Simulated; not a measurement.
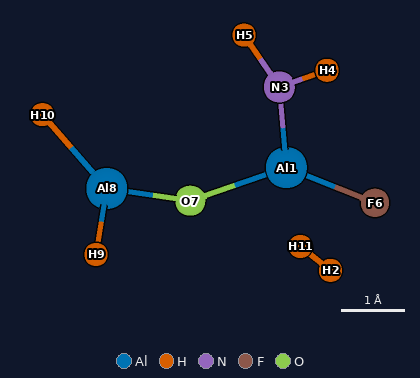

**Figure 1.** The starting structure (ball-and-stick view, seen on its broad side; atoms are numbered from 1 in the order of the input). Sticks mark near contacts.

**Al₂NH₆OF: molecular dynamics (part 1 of 4)**

System: Al₂NH₆OF.
Method: RKS PBE-D4/def2-SVP.

It belongs to a series of runs on one base structure; here: dynamics from the highest image of the converged band. Figures and captions count atoms from 1; the log counts them from 0 in places.

The program's output
```
Engine: dft, aarch64-unknown-linux-gnu
Functional definition: PBE
  parameter kappa = 0.804
  parameter beta = 0.06672455060314922
  exchange = pbe_x(kappa = kappa, mu = beta*pi^2/3)
  correlation = pbe_c(beta = beta)
1197 factors; their error is unknown
mean field evaluation 1: about -19509.6417 eV, gradient 9.5e1 eV
mean field evaluation 2: about -19403.2347 eV, gradient 2.1e2 eV
mean field evaluation 4: about -19525.1974 eV, gradient 2.9e1 eV
mean field evaluation 8: about -19526.7148 eV, gradient 1.7e-1 eV
mean field evaluation 16: about -19526.6574 eV, gradient 1.1e-4 eV
mean field -19526.65737093 eV, -717.5914227381 hartree, gradient 3.6e-5 eV, S^2 0.000000; 0 other end points of the search recorded, 0 dependent functions left out
the calculation of the forces begins
reference -19526.65742042 eV, -717.5914245567 hartree; 28, 28 occupied and 80, 80 virtual orbitals, 1197 factors
md step     0: t =     0.00 fs  T =   300.0 K  F+E_penalty+E_count = -19526.87744685 eV  E_kin = 0.349002 eV  conserved = -19526.52844485 eV  (27 SCF iters)
these checks for a lower state are left out or cut short: starts, cluster_reference, orbital_swaps, neighbouring_geometries, increment
1197 factors; their error is unknown
mean field -19526.65291868 eV, -717.5912591207 hartree, gradient 9.3e-6 eV, S^2 0.000000; 0 other end points of the search recorded, 0 dependent functions left out
the calculation of the forces begins
reference -19526.65296816 eV, -717.5912609391 hartree; 28, 28 occupied and 80, 80 virtual orbitals, 1197 factors
md step     1: t =     0.50 fs  T =   296.2 K  F+E_penalty+E_count = -19526.87282190 eV  E_kin = 0.344546 eV  conserved = -19526.52827634 eV  (30 SCF iters, 3 dispersion substeps)
[... from here on the SCF iterations and repeated set-up lines of each step are left out, up to the last step ...]
md step     2: t =     1.00 fs  T =   286.6 K  F+E_penalty+E_count = -19526.86128235 eV  E_kin = 0.333385 eV  conserved = -19526.52789692 eV  (29 SCF iters, 3 dispersion substeps)
md step     3: t =     1.50 fs  T =   275.8 K  F+E_penalty+E_count = -19526.84839483 eV  E_kin = 0.320842 eV  conserved = -19526.52755323 eV  (30 SCF iters, 3 dispersion substeps)
md step     4: t =     2.00 fs  T =   267.9 K  F+E_penalty+E_count = -19526.83919860 eV  E_kin = 0.311700 eV  conserved = -19526.52749873 eV  (29 SCF iters, 3 dispersion substeps)
md step     5: t =     2.50 fs  T =   263.7 K  F+E_penalty+E_count = -19526.83454021 eV  E_kin = 0.306795 eV  conserved = -19526.52774537 eV  (29 SCF iters, 3 dispersion substeps)
md step     6: t =     3.00 fs  T =   260.3 K  F+E_penalty+E_count = -19526.83088663 eV  E_kin = 0.302831 eV  conserved = -19526.52805586 eV  (30 SCF iters, 3 dispersion substeps)
md step     7: t =     3.50 fs  T =   254.0 K  F+E_penalty+E_count = -19526.82373107 eV  E_kin = 0.295545 eV  conserved = -19526.52818573 eV  (30 SCF iters, 3 dispersion substeps)
md step     8: t =     4.00 fs  T =   243.4 K  F+E_penalty+E_count = -19526.81120257 eV  E_kin = 0.283128 eV  conserved = -19526.52807418 eV  (29 SCF iters, 3 dispersion substeps)
md step     9: t =     4.50 fs  T =   229.7 K  F+E_penalty+E_count = -19526.79508005 eV  E_kin = 0.267259 eV  conserved = -19526.52782150 eV  (30 SCF iters, 3 dispersion substeps)
md step    10: t =     5.00 fs  T =   216.4 K  F+E_penalty+E_count = -19526.77931865 eV  E_kin = 0.251747 eV  conserved = -19526.52757121 eV  (30 SCF iters, 3 dispersion substeps)
md step    11: t =     5.50 fs  T =   206.6 K  F+E_penalty+E_count = -19526.76780040 eV  E_kin = 0.240375 eV  conserved = -19526.52742491 eV  (30 SCF iters, 3 dispersion substeps)
md step    12: t =     6.00 fs  T =   202.3 K  F+E_penalty+E_count = -19526.76275821 eV  E_kin = 0.235332 eV  conserved = -19526.52742643 eV  (30 SCF iters, 3 dispersion substeps)
md step    13: t =     6.50 fs  T =   203.4 K  F+E_penalty+E_count = -19526.76416831 eV  E_kin = 0.236588 eV  conserved = -19526.52758023 eV  (30 SCF iters, 3 dispersion substeps)
md step    14: t =     7.00 fs  T =   207.9 K  F+E_penalty+E_count = -19526.76968546 eV  E_kin = 0.241832 eV  conserved = -19526.52785328 eV  (30 SCF iters, 3 dispersion substeps)
md step    15: t =     7.50 fs  T =   212.3 K  F+E_penalty+E_count = -19526.77509648 eV  E_kin = 0.246944 eV  conserved = -19526.52815259 eV  (29 SCF iters, 3 dispersion substeps)
md step    16: t =     8.00 fs  T =   212.7 K  F+E_penalty+E_count = -19526.77578228 eV  E_kin = 0.247455 eV  conserved = -19526.52832775 eV  (29 SCF iters, 3 dispersion substeps)
md step    17: t =     8.50 fs  T =   207.1 K  F+E_penalty+E_count = -19526.76911691 eV  E_kin = 0.240875 eV  conserved = -19526.52824143 eV  (30 SCF iters, 3 dispersion substeps)
md step    18: t =     9.00 fs  T =   196.5 K  F+E_penalty+E_count = -19526.75653131 eV  E_kin = 0.228634 eV  conserved = -19526.52789719 eV  (28 SCF iters, 3 dispersion substeps)
md step    19: t =     9.50 fs  T =   185.5 K  F+E_penalty+E_count = -19526.74330104 eV  E_kin = 0.215785 eV  conserved = -19526.52751611 eV  (30 SCF iters, 3 dispersion substeps)
md step    20: t =    10.00 fs  T =   178.6 K  F+E_penalty+E_count = -19526.73515753 eV  E_kin = 0.207761 eV  conserved = -19526.52739657 eV  (30 SCF iters, 3 dispersion substeps)
md step    21: t =    10.50 fs  T =   177.3 K  F+E_penalty+E_count = -19526.73390932 eV  E_kin = 0.206283 eV  conserved = -19526.52762597 eV  (30 SCF iters, 3 dispersion substeps)
md step    22: t =    11.00 fs  T =   179.0 K  F+E_penalty+E_count = -19526.73616906 eV  E_kin = 0.208182 eV  conserved = -19526.52798741 eV  (30 SCF iters, 3 dispersion substeps)
md step    23: t =    11.50 fs  T =   179.0 K  F+E_penalty+E_count = -19526.73647779 eV  E_kin = 0.208286 eV  conserved = -19526.52819167 eV  (30 SCF iters, 3 dispersion substeps)
md step    24: t =    12.00 fs  T =   174.9 K  F+E_penalty+E_count = -19526.73161061 eV  E_kin = 0.203486 eV  conserved = -19526.52812476 eV  (31 SCF iters, 3 dispersion substeps)
md step    25: t =    12.50 fs  T =   167.2 K  F+E_penalty+E_count = -19526.72243493 eV  E_kin = 0.194565 eV  conserved = -19526.52786993 eV  (31 SCF iters, 3 dispersion substeps)
md step    26: t =    13.00 fs  T =   159.2 K  F+E_penalty+E_count = -19526.71277304 eV  E_kin = 0.185188 eV  conserved = -19526.52758513 eV  (31 SCF iters, 3 dispersion substeps)
md step    27: t =    13.50 fs  T =   154.4 K  F+E_penalty+E_count = -19526.70696663 eV  E_kin = 0.179570 eV  conserved = -19526.52739686 eV  (31 SCF iters, 3 dispersion substeps)
md step    28: t =    14.00 fs  T =   155.2 K  F+E_penalty+E_count = -19526.70786984 eV  E_kin = 0.180503 eV  conserved = -19526.52736638 eV  (32 SCF iters, 3 dispersion substeps)
md step    29: t =    14.50 fs  T =   162.0 K  F+E_penalty+E_count = -19526.71592357 eV  E_kin = 0.188420 eV  conserved = -19526.52750316 eV  (32 SCF iters, 3 dispersion substeps)
md step    30: t =    15.00 fs  T =   173.0 K  F+E_penalty+E_count = -19526.72903501 eV  E_kin = 0.201261 eV  conserved = -19526.52777436 eV  (32 SCF iters, 3 dispersion substeps)
md step    31: t =    15.50 fs  T =   184.8 K  F+E_penalty+E_count = -19526.74305218 eV  E_kin = 0.214961 eV  conserved = -19526.52809091 eV  (31 SCF iters, 3 dispersion substeps)
md step    32: t =    16.00 fs  T =   193.3 K  F+E_penalty+E_count = -19526.75314032 eV  E_kin = 0.224833 eV  conserved = -19526.52830740 eV  (31 SCF iters, 3 dispersion substeps)
md step    33: t =    16.50 fs  T =   195.8 K  F+E_penalty+E_count = -19526.75608114 eV  E_kin = 0.227800 eV  conserved = -19526.52828121 eV  (31 SCF iters, 3 dispersion substeps)
md step    34: t =    17.00 fs  T =   192.9 K  F+E_penalty+E_count = -19526.75242019 eV  E_kin = 0.224427 eV  conserved = -19526.52799338 eV  (31 SCF iters, 3 dispersion substeps)
md step    35: t =    17.50 fs  T =   188.2 K  F+E_penalty+E_count = -19526.74659500 eV  E_kin = 0.218958 eV  conserved = -19526.52763709 eV  (33 SCF iters, 3 dispersion substeps)
md step    36: t =    18.00 fs  T =   186.1 K  F+E_penalty+E_count = -19526.74395601 eV  E_kin = 0.216452 eV  conserved = -19526.52750447 eV  (32 SCF iters, 3 dispersion substeps)
md step    37: t =    18.50 fs  T =   188.0 K  F+E_penalty+E_count = -19526.74647162 eV  E_kin = 0.218760 eV  conserved = -19526.52771141 eV  (28 SCF iters, 3 dispersion substeps)
md step    38: t =    19.00 fs  T =   191.7 K  F+E_penalty+E_count = -19526.75106310 eV  E_kin = 0.222991 eV  conserved = -19526.52807178 eV  (32 SCF iters, 3 dispersion substeps)
md step    39: t =    19.50 fs  T =   192.5 K  F+E_penalty+E_count = -19526.75229336 eV  E_kin = 0.223996 eV  conserved = -19526.52829783 eV  (32 SCF iters, 3 dispersion substeps)
md step    40: t =    20.00 fs  T =   187.7 K  F+E_penalty+E_count = -19526.74664384 eV  E_kin = 0.218390 eV  conserved = -19526.52825340 eV  (32 SCF iters, 3 dispersion substeps)
md step    41: t =    20.50 fs  T =   177.7 K  F+E_penalty+E_count = -19526.73467995 eV  E_kin = 0.206676 eV  conserved = -19526.52800364 eV  (31 SCF iters, 3 dispersion substeps)
md step    42: t =    21.00 fs  T =   165.5 K  F+E_penalty+E_count = -19526.72018555 eV  E_kin = 0.192484 eV  conserved = -19526.52770162 eV  (32 SCF iters, 3 dispersion substeps)
md step    43: t =    21.50 fs  T =   155.0 K  F+E_penalty+E_count = -19526.70778452 eV  E_kin = 0.180307 eV  conserved = -19526.52747709 eV  (31 SCF iters, 3 dispersion substeps)
md step    44: t =    22.00 fs  T =   149.1 K  F+E_penalty+E_count = -19526.70087127 eV  E_kin = 0.173476 eV  conserved = -19526.52739492 eV  (32 SCF iters, 3 dispersion substeps)
md step    45: t =    22.50 fs  T =   148.9 K  F+E_penalty+E_count = -19526.70066362 eV  E_kin = 0.173193 eV  conserved = -19526.52747075 eV  (32 SCF iters, 3 dispersion substeps)
md step    46: t =    23.00 fs  T =   153.3 K  F+E_penalty+E_count = -19526.70602936 eV  E_kin = 0.178342 eV  conserved = -19526.52768740 eV  (32 SCF iters, 3 dispersion substeps)
md step    47: t =    23.50 fs  T =   159.6 K  F+E_penalty+E_count = -19526.71369106 eV  E_kin = 0.185711 eV  conserved = -19526.52798025 eV  (31 SCF iters, 3 dispersion substeps)
md step    48: t =    24.00 fs  T =   164.1 K  F+E_penalty+E_count = -19526.71917817 eV  E_kin = 0.190960 eV  conserved = -19526.52821847 eV  (31 SCF iters, 3 dispersion substeps)
md step    49: t =    24.50 fs  T =   163.9 K  F+E_penalty+E_count = -19526.71889948 eV  E_kin = 0.190652 eV  conserved = -19526.52824787 eV  (32 SCF iters, 3 dispersion substeps)
md step    50: t =    25.00 fs  T =   158.6 K  F+E_penalty+E_count = -19526.71253028 eV  E_kin = 0.184525 eV  conserved = -19526.52800508 eV  (32 SCF iters, 3 dispersion substeps)
md step    51: t =    25.50 fs  T =   151.5 K  F+E_penalty+E_count = -19526.70385201 eV  E_kin = 0.176220 eV  conserved = -19526.52763204 eV  (31 SCF iters, 3 dispersion substeps)
md step    52: t =    26.00 fs  T =   147.0 K  F+E_penalty+E_count = -19526.69849236 eV  E_kin = 0.171067 eV  conserved = -19526.52742509 eV  (30 SCF iters, 3 dispersion substeps)
md step    53: t =    26.50 fs  T =   147.8 K  F+E_penalty+E_count = -19526.69952505 eV  E_kin = 0.171953 eV  conserved = -19526.52757177 eV  (32 SCF iters, 3 dispersion substeps)
md step    54: t =    27.00 fs  T =   152.0 K  F+E_penalty+E_count = -19526.70475819 eV  E_kin = 0.176810 eV  conserved = -19526.52794861 eV  (32 SCF iters, 3 dispersion substeps)
md step    55: t =    27.50 fs  T =   155.0 K  F+E_penalty+E_count = -19526.70851557 eV  E_kin = 0.180262 eV  conserved = -19526.52825382 eV  (28 SCF iters, 3 dispersion substeps)
md step    56: t =    28.00 fs  T =   152.8 K  F+E_penalty+E_count = -19526.70608055 eV  E_kin = 0.177789 eV  conserved = -19526.52829125 eV  (32 SCF iters, 3 dispersion substeps)
md step    57: t =    28.50 fs  T =   145.0 K  F+E_penalty+E_count = -19526.69673171 eV  E_kin = 0.168649 eV  conserved = -19526.52808222 eV  (31 SCF iters, 3 dispersion substeps)
md step    58: t =    29.00 fs  T =   133.9 K  F+E_penalty+E_count = -19526.68357314 eV  E_kin = 0.155800 eV  conserved = -19526.52777317 eV  (33 SCF iters, 3 dispersion substeps)
md step    59: t =    29.50 fs  T =   123.6 K  F+E_penalty+E_count = -19526.67130974 eV  E_kin = 0.143800 eV  conserved = -19526.52751014 eV  (33 SCF iters, 3 dispersion substeps)
md step    60: t =    30.00 fs  T =   117.4 K  F+E_penalty+E_count = -19526.66392924 eV  E_kin = 0.136550 eV  conserved = -19526.52737966 eV  (32 SCF iters, 3 dispersion substeps)
md step    61: t =    30.50 fs  T =   116.9 K  F+E_penalty+E_count = -19526.66339910 eV  E_kin = 0.135987 eV  conserved = -19526.52741254 eV  (32 SCF iters, 3 dispersion substeps)
md step    62: t =    31.00 fs  T =   121.8 K  F+E_penalty+E_count = -19526.66925234 eV  E_kin = 0.141650 eV  conserved = -19526.52760244 eV  (32 SCF iters, 3 dispersion substeps)
md step    63: t =    31.50 fs  T =   129.6 K  F+E_penalty+E_count = -19526.67864845 eV  E_kin = 0.150756 eV  conserved = -19526.52789220 eV  (31 SCF iters, 3 dispersion substeps)
md step    64: t =    32.00 fs  T =   136.7 K  F+E_penalty+E_count = -19526.68720367 eV  E_kin = 0.159050 eV  conserved = -19526.52815407 eV  (31 SCF iters, 3 dispersion substeps)
md step    65: t =    32.50 fs  T =   139.9 K  F+E_penalty+E_count = -19526.69101119 eV  E_kin = 0.162786 eV  conserved = -19526.52822530 eV  (31 SCF iters, 3 dispersion substeps)
md step    66: t =    33.00 fs  T =   138.5 K  F+E_penalty+E_count = -19526.68917047 eV  E_kin = 0.161151 eV  conserved = -19526.52801955 eV  (31 SCF iters, 3 dispersion substeps)
md step    67: t =    33.50 fs  T =   135.2 K  F+E_penalty+E_count = -19526.68496330 eV  E_kin = 0.157305 eV  conserved = -19526.52765825 eV  (32 SCF iters, 3 dispersion substeps)
md step    68: t =    34.00 fs  T =   134.5 K  F+E_penalty+E_count = -19526.68388339 eV  E_kin = 0.156443 eV  conserved = -19526.52744046 eV  (32 SCF iters, 3 dispersion substeps)
md step    69: t =    34.50 fs  T =   138.9 K  F+E_penalty+E_count = -19526.68916565 eV  E_kin = 0.161583 eV  conserved = -19526.52758273 eV  (32 SCF iters, 3 dispersion substeps)
md step    70: t =    35.00 fs  T =   146.7 K  F+E_penalty+E_count = -19526.69865075 eV  E_kin = 0.170668 eV  conserved = -19526.52798298 eV  (32 SCF iters, 3 dispersion substeps)
md step    71: t =    35.50 fs  T =   153.0 K  F+E_penalty+E_count = -19526.70626611 eV  E_kin = 0.177937 eV  conserved = -19526.52832920 eV  (32 SCF iters, 3 dispersion substeps)
md step    72: t =    36.00 fs  T =   153.2 K  F+E_penalty+E_count = -19526.70662179 eV  E_kin = 0.178222 eV  conserved = -19526.52840000 eV  (31 SCF iters, 3 dispersion substeps)
md step    73: t =    36.50 fs  T =   146.3 K  F+E_penalty+E_count = -19526.69842661 eV  E_kin = 0.170224 eV  conserved = -19526.52820221 eV  (28 SCF iters, 3 dispersion substeps)
md step    74: t =    37.00 fs  T =   134.7 K  F+E_penalty+E_count = -19526.68455960 eV  E_kin = 0.156676 eV  conserved = -19526.52788331 eV  (32 SCF iters, 3 dispersion substeps)
md step    75: t =    37.50 fs  T =   122.3 K  F+E_penalty+E_count = -19526.66985057 eV  E_kin = 0.142252 eV  conserved = -19526.52759837 eV  (32 SCF iters, 3 dispersion substeps)
md step    76: t =    38.00 fs  T =   112.8 K  F+E_penalty+E_count = -19526.65862640 eV  E_kin = 0.131185 eV  conserved = -19526.52744137 eV  (32 SCF iters, 3 dispersion substeps)
md step    77: t =    38.50 fs  T =   108.2 K  F+E_penalty+E_count = -19526.65326735 eV  E_kin = 0.125820 eV  conserved = -19526.52744775 eV  (32 SCF iters, 3 dispersion substeps)
md step    78: t =    39.00 fs  T =   108.4 K  F+E_penalty+E_count = -19526.65372114 eV  E_kin = 0.126110 eV  conserved = -19526.52761164 eV  (31 SCF iters, 3 dispersion substeps)
md step    79: t =    39.50 fs  T =   111.5 K  F+E_penalty+E_count = -19526.65755516 eV  E_kin = 0.129679 eV  conserved = -19526.52787624 eV  (31 SCF iters, 3 dispersion substeps)
md step    80: t =    40.00 fs  T =   114.0 K  F+E_penalty+E_count = -19526.66078205 eV  E_kin = 0.132667 eV  conserved = -19526.52811456 eV  (30 SCF iters, 3 dispersion substeps)
md step    81: t =    40.50 fs  T =   113.2 K  F+E_penalty+E_count = -19526.65986895 eV  E_kin = 0.131706 eV  conserved = -19526.52816295 eV  (30 SCF iters, 3 dispersion substeps)
md step    82: t =    41.00 fs  T =   108.6 K  F+E_penalty+E_count = -19526.65427432 eV  E_kin = 0.126340 eV  conserved = -19526.52793452 eV  (30 SCF iters, 3 dispersion substeps)
md step    83: t =    41.50 fs  T =   103.2 K  F+E_penalty+E_count = -19526.64763513 eV  E_kin = 0.120083 eV  conserved = -19526.52755167 eV  (30 SCF iters, 3 dispersion substeps)
md step    84: t =    42.00 fs  T =   101.8 K  F+E_penalty+E_count = -19526.64577135 eV  E_kin = 0.118452 eV  conserved = -19526.52731982 eV  (31 SCF iters, 3 dispersion substeps)
md step    85: t =    42.50 fs  T =   107.2 K  F+E_penalty+E_count = -19526.65212543 eV  E_kin = 0.124663 eV  conserved = -19526.52746247 eV  (31 SCF iters, 3 dispersion substeps)
md step    86: t =    43.00 fs  T =   117.5 K  F+E_penalty+E_count = -19526.66453593 eV  E_kin = 0.136659 eV  conserved = -19526.52787722 eV  (31 SCF iters, 3 dispersion substeps)
md step    87: t =    43.50 fs  T =   127.6 K  F+E_penalty+E_count = -19526.67671801 eV  E_kin = 0.148472 eV  conserved = -19526.52824639 eV  (30 SCF iters, 3 dispersion substeps)
md step    88: t =    44.00 fs  T =   132.9 K  F+E_penalty+E_count = -19526.68293776 eV  E_kin = 0.154594 eV  conserved = -19526.52834341 eV  (30 SCF iters, 3 dispersion substeps)
md step    89: t =    44.50 fs  T =   131.8 K  F+E_penalty+E_count = -19526.68150478 eV  E_kin = 0.153332 eV  conserved = -19526.52817322 eV  (30 SCF iters, 3 dispersion substeps)
md step    90: t =    45.00 fs  T =   126.4 K  F+E_penalty+E_count = -19526.67487696 eV  E_kin = 0.146995 eV  conserved = -19526.52788212 eV  (30 SCF iters, 3 dispersion substeps)
md step    91: t =    45.50 fs  T =   120.2 K  F+E_penalty+E_count = -19526.66745986 eV  E_kin = 0.139836 eV  conserved = -19526.52762376 eV  (30 SCF iters, 3 dispersion substeps)
md step    92: t =    46.00 fs  T =   116.6 K  F+E_penalty+E_count = -19526.66318001 eV  E_kin = 0.135690 eV  conserved = -19526.52748993 eV  (28 SCF iters, 3 dispersion substeps)
md step    93: t =    46.50 fs  T =   117.4 K  F+E_penalty+E_count = -19526.66407181 eV  E_kin = 0.136559 eV  conserved = -19526.52751315 eV  (31 SCF iters, 3 dispersion substeps)
md step    94: t =    47.00 fs  T =   122.2 K  F+E_penalty+E_count = -19526.66982285 eV  E_kin = 0.142138 eV  conserved = -19526.52768458 eV  (30 SCF iters, 3 dispersion substeps)
md step    95: t =    47.50 fs  T =   128.9 K  F+E_penalty+E_count = -19526.67787637 eV  E_kin = 0.149933 eV  conserved = -19526.52794365 eV  (30 SCF iters, 3 dispersion substeps)
md step    96: t =    48.00 fs  T =   134.2 K  F+E_penalty+E_count = -19526.68433257 eV  E_kin = 0.156173 eV  conserved = -19526.52816007 eV  (30 SCF iters, 3 dispersion substeps)
md step    97: t =    48.50 fs  T =   135.7 K  F+E_penalty+E_count = -19526.68600893 eV  E_kin = 0.157836 eV  conserved = -19526.52817313 eV  (30 SCF iters, 3 dispersion substeps)
md step    98: t =    49.00 fs  T =   133.2 K  F+E_penalty+E_count = -19526.68292101 eV  E_kin = 0.155012 eV  conserved = -19526.52790884 eV  (30 SCF iters, 3 dispersion substeps)
md step    99: t =    49.50 fs  T =   130.4 K  F+E_penalty+E_count = -19526.67925850 eV  E_kin = 0.151748 eV  conserved = -19526.52751057 eV  (30 SCF iters, 3 dispersion substeps)
md step   100: t =    50.00 fs  T =   132.2 K  F+E_penalty+E_count = -19526.68107603 eV  E_kin = 0.153780 eV  conserved = -19526.52729632 eV  (31 SCF iters, 3 dispersion substeps)
md step   101: t =    50.50 fs  T =   141.0 K  F+E_penalty+E_count = -19526.69155637 eV  E_kin = 0.164080 eV  conserved = -19526.52747675 eV  (30 SCF iters, 3 dispersion substeps)
md step   102: t =    51.00 fs  T =   154.8 K  F+E_penalty+E_count = -19526.70796557 eV  E_kin = 0.180042 eV  conserved = -19526.52792311 eV  (31 SCF iters, 3 dispersion substeps)
md step   103: t =    51.50 fs  T =   167.8 K  F+E_penalty+E_count = -19526.72351432 eV  E_kin = 0.195209 eV  conserved = -19526.52830508 eV  (30 SCF iters, 3 dispersion substeps)
md step   104: t =    52.00 fs  T =   175.2 K  F+E_penalty+E_count = -19526.73223439 eV  E_kin = 0.203831 eV  conserved = -19526.52840294 eV  (30 SCF iters, 3 dispersion substeps)
md step   105: t =    52.50 fs  T =   175.5 K  F+E_penalty+E_count = -19526.73238666 eV  E_kin = 0.204153 eV  conserved = -19526.52823338 eV  (29 SCF iters, 3 dispersion substeps)
```

Cost: the PBE-D4/def2-SVP dynamics run behind this (11 atoms in its input) took 4 min on 4 threads of Arm Neoverse V1, with a peak memory of 0.16 GiB. Command: `dft run input.yaml --threads 4 --pin off --max-ram 5120MiB --backend cpu --events-out ev --progress --plain --runs-dir out`. The host was shared, and the program was a development build.
